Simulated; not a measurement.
# How strongly the parts of h-BN/fluorographene heterobilayer (74 atoms) bind, part 2 of 3

Aim: the interaction energy between the two parts of h-BN/fluorographene heterobilayer (74 atoms) and its distance dependence.

Kohn-Sham DFT, LDA, PAW (set soft_2), plane waves.

So far. Step 2 (Single point at the start): The r.m.s. force at the start is 0.50 eV/Å. Step 3 (Relaxation): The relaxation converged after 4 steps, 0.545 eV below its start, with a largest force component of 0.017 eV/Å.

## Step 4: Single point at the relaxed geometry

One more single point at the end of the walk gives the fuller output and checks the residual forces.

input.yaml

```yaml
crystal:
  lattice:
    - [9.0175, 0.0, 0.0]
    - [-4.50875, 7.80938, 0.0]
    - [0.0, 0.0, 22.15]
  atoms:
    - { symbol: B, position: [0.25643, 0.89773, 0.36093] }
    - { symbol: "N", position: [0.20513, 0.71823, 0.36095] }
    - { symbol: B, position: [0.33332, 0.66694, 0.36093] }
    - { symbol: "N", position: [0.28204, 0.48746, 0.36093] }
    - { symbol: B, position: [0.56409, 0.97461, 0.36088] }
    - { symbol: "N", position: [0.51282, 0.79514, 0.36096] }
    [... 62 atom lines left out ...]
    - { symbol: F, position: [0.34713, 0.68033, 0.49364] }
    - { symbol: F, position: [0.34701, 0.51361, 0.63787] }
    - { symbol: C, position: [0.34708, 0.18026, 0.55472] }
    - { symbol: C, position: [0.34706, 0.0136, 0.57684] }
    - { symbol: F, position: [0.34714, 0.18039, 0.49365] }
    - { symbol: F, position: [0.34702, 0.01355, 0.63787] }
kpoints:
  mp_grid: { grid: [3, 3, 1] }
hamiltonian:
  xc: lda
scf:
  occupations: { method: fermi_dirac, width: 0.05 }
output:
  forces: true
  populations: true
  dos:
    method: { smearing: { sigma: 0.08 } }
    de: 0.1
    projected:
      site_lists:
        B: [B]
        C: [C]
        F: [F]
        "N": ["N"]
        layer_1: [0, 1, 2, 3, 4, 5, 6, 7, 8, 9, 10, 11, 12, 13, 14, 15, 16, 17, 18, 19, 20, 21, 22, 23, 24, 25]
        layer_2: [26, 27, 28, 29, 30, 31, 32, 33, 34, 35, 36, 37, 38, 39, 40, 41, 42, 43, 44, 45, 46, 47, 48, 49, 50, 51, 52, 53, 54, 55, 56, 57, 58, 59, 60, 61, 62, 63, 64, 65, 66, 67, 68, 69, 70, 71, 72, 73]
  eigenvalues: true
  write_density: true
  write_potential: true
  volumetric_format: npy
  elf: true
```

Run with:

```bash
$ dft run input.yaml --threads 4 --pin off --max-ram 15872MiB --backend cpu --events-out ev --progress --plain --runs-dir out
```

Numbers of over 12 decimals in the logs are rounded to 6 here.

The log of the run:

```text
[...]
Crystal: 74 atoms, lattice volume = 1559.827 Å³
Basis set: ecut = 420 eV, 30387 PW (Γ)
Bands: 258, of which v1, the nominal top of the filled ones, is band 184 counted from 1 (183 counted from 0)
Symmetry: 1 space group operations
[...]
k-points: 5 of 9 (time reversal used)
[...]
SCF iter   1: F=—  HF=-31699.432809 eV  |F-HF|=—  |Δ(HF+E_count)|=         —  Δρ=8.27e-3  dr2=9.26e-1  ethr=1.77e-3  ⟨swp⟩=7.6  Hψ=6110  notcnv=0  defer=290
[...]
SCF iter   9: F=-31699.109927 eV  HF=-31699.109927 eV  |F-HF|=2.84e-9  |Δ(HF+E_count)|=   3.08e-8  Δρ=1.04e-6  dr2=8.73e-9  ethr=2.72e-11  ⟨swp⟩=27.2  Hψ=12783  notcnv=0
SCF 1 converged in 9 iterations: F = -31699.109927 eV  dr2 = 8.73e-9
[...]
WARN: The output density's exchange-correlation potential varies sharply where the density is thin. Do not read a vacuum level from v_tot or v_xc, or from such a field of the output density. On a cell that repeats whose density bears no net charge and no dipole along the vacuum's axis use v_es (v_loc + v_h of the components); [...]
SCF converged after 9 iterations
Free energy (F): -31699.109927 eV
[...]
Internal energy: -31699.109926 eV  (E = F + TS)
E sigma→0 (E₀):  -31699.109927 eV
Entropy (-TS):   -0.000001 eV (-0.000 meV/atom)
Fermi energy:    -0.552579 eV
[...]
--- Forces (eV/Å), atoms counted from 1 ---
  atom   1  B     -0.00405048     0.00127895    -0.00001147
  atom   2  N     -0.00235856    -0.00061551    -0.00451212
  atom   3  B      0.00234209    -0.00019459    -0.00099675
  atom   4  N     -0.00106229    -0.00043831    -0.00411691
  atom   5  B      0.00110274     0.00224412    -0.00068563
  atom   6  N     -0.00057198    -0.00240493    -0.00390083
  atom   7  B      0.00062384    -0.00036750    -0.00035242
  atom   8  N      0.00327396    -0.00175123    -0.00294636
  atom   9  B      0.00098661    -0.00163074     0.00046653
  atom  10  N     -0.00159479     0.00173950    -0.00224111
  atom  11  B      0.00050688     0.00255553     0.00005235
  atom  12  N     -0.00046895    -0.00057432    -0.00303232
  atom  13  B     -0.00041423    -0.00014152    -0.00075106
  atom  14  N     -0.00127715    -0.00054300    -0.00246154
[...]
atom  73  F     -0.00030781    -0.00035957    -0.00110826
  atom  74  F     -0.00069194     0.00037807    -0.00065573
  max |Σ_I F_I| component: 2.56e-3 eV/Å
--- Band table (eV; the first three rows and the last of 5) ---
[...]
--- Löwdin populations: 74 sites ---
  site symbol       q [e]
     0      B      2.6127
     1      N      5.3249
     2      B      2.6130
[...]
73      F      7.2069
  spilling = 0.007376 (of n_electrons = 368.000000)
```

Run time: 2.7 min. Hardware: 4 threads of Arm Neoverse V1, shared host; peak memory 7 GiB; 11 min of CPU time.

The program notes that the exchange-correlation potential is rough where the density is thin.

Numbers from this run:

| Quantity | Value |
| --- | --- |
| free energy | -31699.1099 eV |
| free energy per atom | -428.3664 eV/atom |
| SCF cycles | 9 |
| r.m.s. force component | 0.00469 eV/Å |
| longest force | 0.02058 eV/Å |
| Fermi energy | -0.5526 eV |
| gap (highest filled to lowest empty level) | 1.282 eV |
| potential in mid-vacuum, over the Fermi level | 5.425 eV |
| potential 4.5 Å over the upper face | 5.407 eV |
| potential 4.5 Å under the lower face | 5.441 eV |
| spilling of the projection | 0.007376 |

Löwdin charges by element (they lack the spilled electrons, 0.037 e an atom on average):

```csv
element,coordination,atoms,mean charge (e),spread,least,most
B,all,13,0.388,4.0e-4,0.387,0.388
C,all,24,0.283,0.0013,0.281,0.284
F,all,24,-0.204,0.0029,-0.207,-0.201
N,all,13,-0.325,1.0e-4,-0.325,-0.325
```

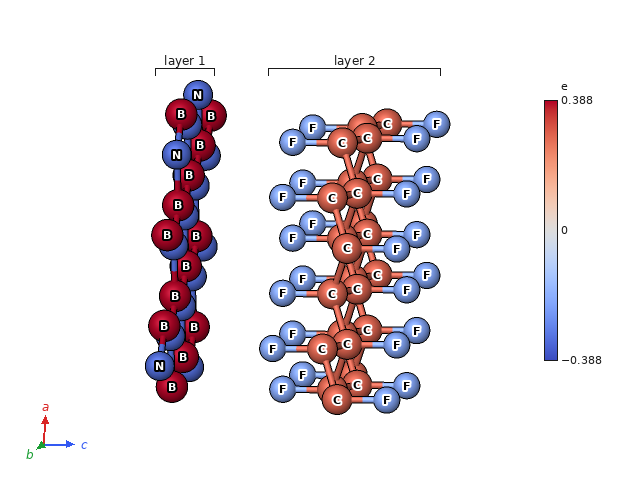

Atoms coloured by Löwdin charge.

By region:

```csv
region,atoms,mean length of the force (eV/Å)
layer 1,26,0.003
layer 2,48,0.008
```

States in the cell by windows of 1 eV, zero at the Fermi level; the larger projections on atomic orbitals stand beside the total:

```csv
from (eV),to (eV),total,layer 2,F p,layer 1,C p,N p,B p
-18,-17,10.2,4.7,0.4,5.3,1.3,0.2,0.9
-17,-16,12.9,6.7,0.6,6.1,2.4,0.3,1.8
-16,-15,15.2,7.0,0.8,8.1,2.6,0.2,2.9
-15,-14,10.6,4.9,0.7,5.6,2.5,0.0,2.2
-14,-13,7.3,7.3,1.4,0.0,3.8,0.0,0.0
-13,-12,5.4,5.3,1.7,0.0,2.4,0.0,0.0
-12,-11,11.3,11.0,6.2,0.1,2.9,0.0,0.0
-11,-10,22.9,22.7,12.1,0.0,8.5,0.0,0.0
-10,-9,30.0,25.0,16.1,4.9,7.9,3.2,0.6
-9,-8,22.7,14.9,6.4,7.7,8.0,4.9,1.6
-8,-7,24.4,19.3,15.1,4.9,3.6,3.3,0.6
-7,-6,47.5,40.9,37.1,6.2,2.4,4.1,1.2
-6,-5,27.2,14.4,11.9,12.6,1.9,8.0,3.6
-5,-4,27.2,13.4,9.3,13.6,3.7,9.0,4.2
-4,-3,20.4,10.9,6.3,9.4,4.4,6.5,2.7
-3,-2,12.0,2.4,1.1,9.5,1.3,7.2,2.3
-2,-1,7.4,0.0,0.0,7.3,0.0,6.3,1.0
-1,0,1.2,0.0,0.0,1.2,0.0,1.1,0.0
0,1,0.2,0.2,0.0,0.0,0.2,0.0,0.0
1,2,2.7,2.6,0.6,0.0,1.8,0.0,0.0
2,3,7.7,7.2,1.2,0.0,5.1,0.0,0.0
3,4,7.2,5.7,0.9,1.1,4.1,0.1,1.0
4,5,15.9,6.1,0.9,7.9,4.6,1.0,6.6
```

The curve was stored every 0.10 eV, coarse against its broadening of 0.08 eV, so these counts are rough.

Between -26 and -18 eV lie 4 more states.

The stored curve holds about 320 of the 368 electrons; the rest, give or take the few that broadening carries across the Fermi level, lie in deeper levels below its range.

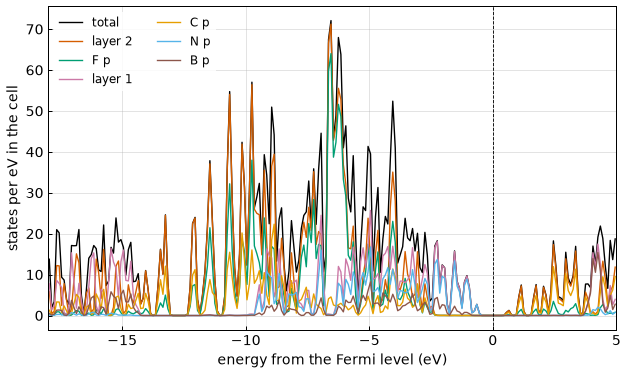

Total and projected density of states, with the broadening of the input.

The levels nearest the highest filled one (over half full), pooled over k-points and spins:

```csv
level less the highest filled one (eV),occupation
-0.465,2
-0.465,2
-0.332,2
-0.332,2
-0.332,2
0,2
1.28,0
1.78,0
1.78,0
1.78,0
2.38,0
2.38,0
```

Planar average of the electrostatic potential energy along the normal, with the Fermi level as zero, after a running mean with a triangular window 4 Å wide at its base:

```csv
height (Å),potential energy (eV)
0.0,5.42
0.9,5.43
1.8,5.43
2.7,5.44
3.5,5.44
4.4,5.44
5.3,5.29
6.2,2.93
7.1,-2.87
8.0,-6.99
8.9,-3.50
9.7,0.17
10.6,-2.04
11.4,-7.05
12.3,-11.46
13.1,-10.14
14.0,-4.81
14.9,1.16
15.8,4.28
16.7,5.36
17.6,5.40
18.5,5.41
19.3,5.41
20.2,5.42
21.1,5.42
22.0,5.42
```

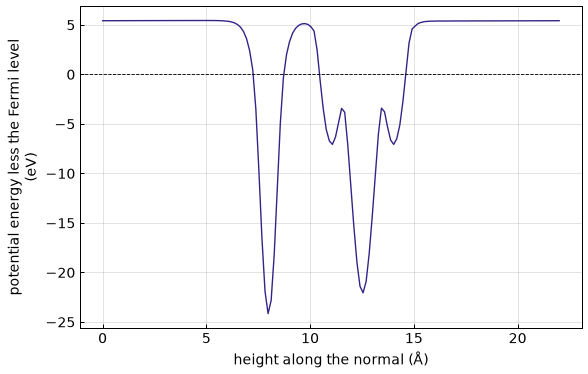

Planar average of the electrostatic potential energy; the dashed line is the Fermi level.

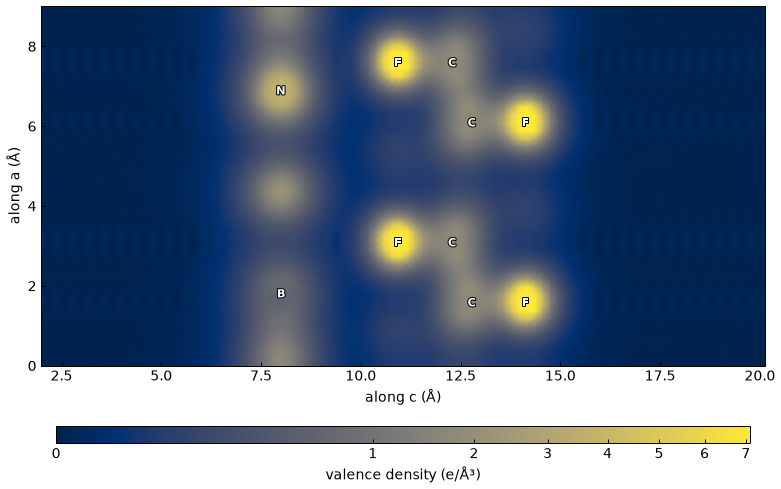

Valence density in the ca plane at fractional y = 0.026, with atoms of B and N and C and F within 0.2 Å of it. It is the smooth field of the valence electrons, not physical close to the nuclei. The map starts off the cell's origin, so that atoms lie inside it. The colour scale is stretched toward low values. The far vacuum is left out of the map.

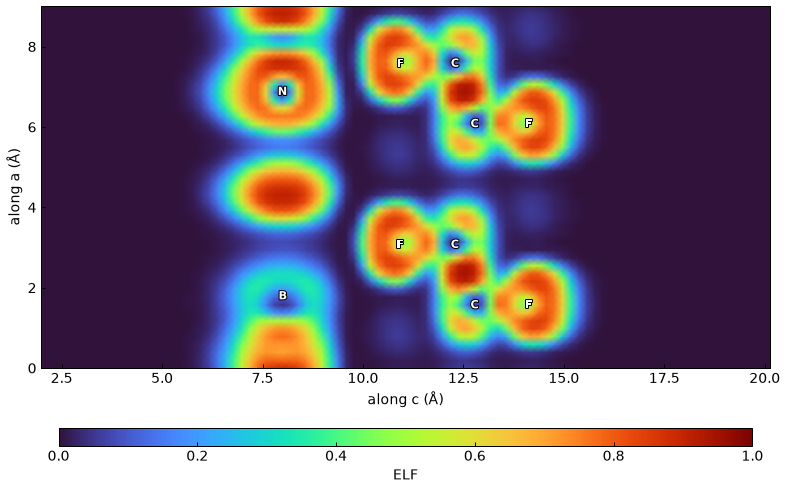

ELF in the ca plane at fractional y = 0.026, with atoms of B and N and C and F within 0.2 Å of it. It is the smooth field of the valence electrons, not physical close to the nuclei. The map starts off the cell's origin, so that atoms lie inside it. The far vacuum is left out of the map.

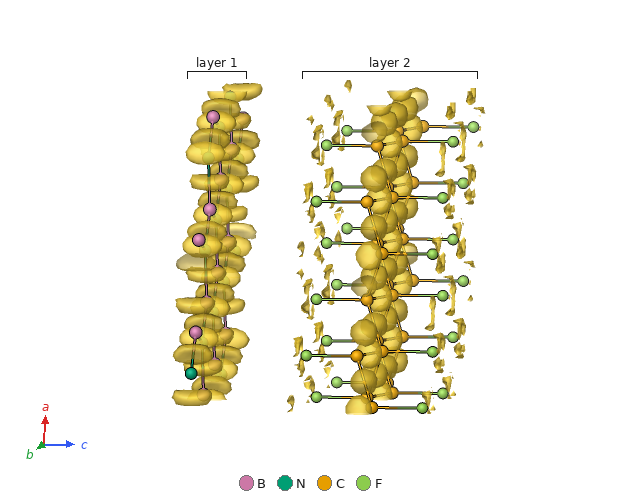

Surface of ELF = 0.85.

Filled and empty levels are parted by 1.28 eV (on the run's k-points); a local or semilocal functional tends to put such gaps too low. Mean Löwdin charges: B +0.39, C +0.28, F -0.20, N -0.32 e (they miss 0.74 % of the electrons, so they add up to more than the cell's charge). Charges this small depend on the projection, at times even in sign. The largest share in the top eV of filled states is N p (89 % of the projected weight), and in the lowest eV of empty states C p (66 % of the projected weight). The potential stands 6.07 eV above the highest filled level over the upper face and 6.10 eV under the lower one, a reading of the ionisation potential at this level, but a rough one: there is no dipole correction, and the values are taken inside the vacuum, not at the faces.

## Step 5: The lower part alone

The lower part (layer 1) is solved alone, atoms held, in the same cell.

input.yaml

```yaml
crystal:
  lattice:
    - [9.0175, 0.0, 0.0]
    - [-4.50875, 7.80938, 0.0]
    - [0.0, 0.0, 22.15]
  atoms:
    - { symbol: B, position: [0.25643, 0.89773, 0.36093] }
    - { symbol: "N", position: [0.20513, 0.71823, 0.36095] }
    - { symbol: B, position: [0.33332, 0.66694, 0.36093] }
    - { symbol: "N", position: [0.28204, 0.48746, 0.36093] }
    - { symbol: B, position: [0.56409, 0.97461, 0.36088] }
    - { symbol: "N", position: [0.51282, 0.79514, 0.36096] }
    [... 14 atom lines left out ...]
    - { symbol: B, position: [0.79485, 0.28231, 0.36074] }
    - { symbol: "N", position: [0.74356, 0.10281, 0.3609] }
    - { symbol: B, position: [0.02564, 0.59003, 0.36084] }
    - { symbol: "N", position: [0.97433, 0.41051, 0.36082] }
    - { symbol: B, position: [0.10253, 0.35925, 0.36097] }
    - { symbol: "N", position: [0.05126, 0.17976, 0.36112] }
kpoints:
  mp_grid: { grid: [3, 3, 1] }
hamiltonian:
  xc: lda
scf:
  occupations: { method: fermi_dirac, width: 0.05 }
output:
  forces: true
  eigenvalues: true
  write_density: true
  write_potential: true
  volumetric_format: npy
```

The log of the run:

```text
[...]
Crystal: 26 atoms, lattice volume = 1559.827 Å³
Basis set: ecut = 420 eV, 30387 PW (Γ)
Bands: 78, of which v1, the nominal top of the filled ones, is band 52 counted from 1 (51 counted from 0)
Symmetry: 1 space group operations
[...]
k-points: 5 of 9 (time reversal used)
[...]
SCF iter   1: F=—  HF=-6841.793630 eV  |F-HF|=—  |Δ(HF+E_count)|=         —  Δρ=3.74e-3  dr2=1.52e-1  ethr=1.77e-3  ⟨swp⟩=16.2  Hψ=3309  notcnv=0  defer=21
[...]
SCF iter   7: F=-6841.762134 eV  HF=-6841.762134 eV  |F-HF|=8.32e-9  |Δ(HF+E_count)|=   4.82e-8  Δρ=1.23e-6  dr2=1.62e-8  ethr=9.62e-11  ⟨swp⟩=32.8  Hψ=4215  notcnv=0
SCF 1 converged in 7 iterations: F = -6841.762134 eV  dr2 = 1.62e-8
[...]
SCF converged after 7 iterations
Free energy (F): -6841.762134 eV
[...]
Internal energy: -6841.762134 eV  (E = F + TS)
E sigma→0 (E₀):  -6841.762134 eV
Fermi energy:    -2.229346 eV
[...]
--- Forces (eV/Å), atoms counted from 1 ---
  atom   1  B     -0.00871192    -0.00196443     0.00030060
  atom   2  N     -0.00193120     0.00145086    -0.00433460
  atom   3  B      0.00343584     0.00139209     0.00326228
  atom   4  N     -0.00336294    -0.00252324    -0.00247855
  atom   5  B     -0.00502068     0.00450867    -0.00097285
  atom   6  N     -0.00099744    -0.00441187    -0.00329515
  atom   7  B      0.00078068    -0.00021136    -0.00589017
  atom   8  N      0.00512863    -0.00417389    -0.00240911
  atom   9  B      0.00506891     0.00320446    -0.00012676
  atom  10  N      0.00096328    -0.00500465     0.00825066
  atom  11  B      0.00069476     0.00763721    -0.00158256
  atom  12  N     -0.00722666    -0.00525987     0.00829885
  atom  13  B     -0.00117442     0.00084958    -0.00734758
  atom  14  N     -0.00533230    -0.00098060    -0.00216858
[...]
atom  25  B      0.00756798    -0.00172427    -0.00129080
  atom  26  N      0.00044619     0.00222269    -0.00426267
  max |Σ_I F_I| component: 8.28e-3 eV/Å
--- Band table (eV; the first three rows and the last of 5) ---
[...]
```

The job ended after 29 s (4 threads; peak memory 2.5 GiB; 1.9 min of CPU time).

## Step 6: The upper part alone

The upper part (layer 2) is solved alone in the same way.

input.yaml, the sections that differ from step 5:

```yaml
crystal:
  lattice:
    - [9.0175, 0.0, 0.0]
    - [-4.50875, 7.80938, 0.0]
    - [0.0, 0.0, 22.15]
  atoms:
    - { symbol: C, position: [0.51372, 0.5136, 0.55475] }
    - { symbol: C, position: [0.51372, 0.34694, 0.57689] }
    - { symbol: F, position: [0.51392, 0.51371, 0.49367] }
    - { symbol: F, position: [0.51366, 0.34691, 0.63792] }
    - { symbol: C, position: [0.68039, 0.84697, 0.55467] }
    - { symbol: C, position: [0.68038, 0.6803, 0.57684] }
    [... 36 atom lines left out ...]
    - { symbol: F, position: [0.34713, 0.68033, 0.49364] }
    - { symbol: F, position: [0.34701, 0.51361, 0.63787] }
    - { symbol: C, position: [0.34708, 0.18026, 0.55472] }
    - { symbol: C, position: [0.34706, 0.0136, 0.57684] }
    - { symbol: F, position: [0.34714, 0.18039, 0.49365] }
    - { symbol: F, position: [0.34702, 0.01355, 0.63787] }
# kpoints, hamiltonian, scf, output: as in step 5
```

The log of the run:

```text
[...]
Crystal: 48 atoms, lattice volume = 1559.827 Å³
Basis set: ecut = 420 eV, 30387 PW (Γ)
Bands: 180, of which v1, the nominal top of the filled ones, is band 132 counted from 1 (131 counted from 0)
Symmetry: 1 space group operations
[...]
k-points: 5 of 9 (time reversal used)
[...]
SCF iter   1: F=—  HF=-24857.051640 eV  |F-HF|=—  |Δ(HF+E_count)|=         —  Δρ=6.61e-3  dr2=4.11e-1  ethr=1.77e-3  ⟨swp⟩=7.2  Hψ=4231  notcnv=0  defer=126
[...]
SCF iter   8: F=-24856.937682 eV  HF=-24856.937682 eV  |F-HF|=4.18e-9  |Δ(HF+E_count)|=   1.66e-8  Δρ=9.24e-7  dr2=1.05e-8  ethr=3.79e-11  ⟨swp⟩=11.8  Hψ=6678  notcnv=0
SCF 1 converged in 8 iterations: F = -24856.937682 eV  dr2 = 1.05e-8
[...]
SCF converged after 8 iterations
Free energy (F): -24856.937682 eV
[...]
Internal energy: -24856.937682 eV  (E = F + TS)
E sigma→0 (E₀):  -24856.937682 eV
Fermi energy:    -3.034922 eV
[...]
--- Forces (eV/Å), atoms counted from 1 ---
  atom   1  C      0.00570033     0.00800851    -0.04035004
  atom   2  C      0.00056223    -0.00150302    -0.00964687
  atom   3  F     -0.00606383    -0.00624192     0.04137049
  atom   4  F      0.00031814     0.00051675    -0.00133019
  atom   5  C      0.00182008     0.00128045    -0.01774628
  atom   6  C      0.00023343     0.00107646    -0.00688121
  atom   7  F     -0.00207162    -0.00416102     0.03227586
  atom   8  F      0.00183757     0.00033002     0.00004798
  atom   9  C     -0.00845726     0.00114378    -0.03179981
  atom  10  C      0.00082446    -0.00038782    -0.01014316
  atom  11  F      0.00753806    -0.00304469     0.03479005
  atom  12  F      0.00018351     0.00062968    -0.00085593
  atom  13  C     -0.00157087    -0.00386654    -0.03963844
  atom  14  C      0.00044956    -0.00053707    -0.00820419
[...]
atom  47  F      0.00263599    -0.00338072     0.03706838
  atom  48  F     -0.00171742     0.00154241     0.00061002
  max |Σ_I F_I| component: 1.12e-3 eV/Å
--- Band table (eV; the first three rows and the last of 5) ---
[...]
```

Elapsed: 96 s, on 4 threads; peak memory 4.9 GiB; 6.3 min of CPU time.

The whole (-31699.110 eV) less the lower (-6841.762 eV) and the upper part (-24856.938 eV) leaves -0.410 eV.

(Continued in part 3 of 3.)

[Logs are printed without paths, hosts, clocks, repeated set-up lines and the standing remarks that a program may print on its own settings, such as how far it seeks lower states.]

[Hosts, paths, dates, database ids (printed as entryN), source tags and the programs' standing remarks are cut or masked in the printed files.]
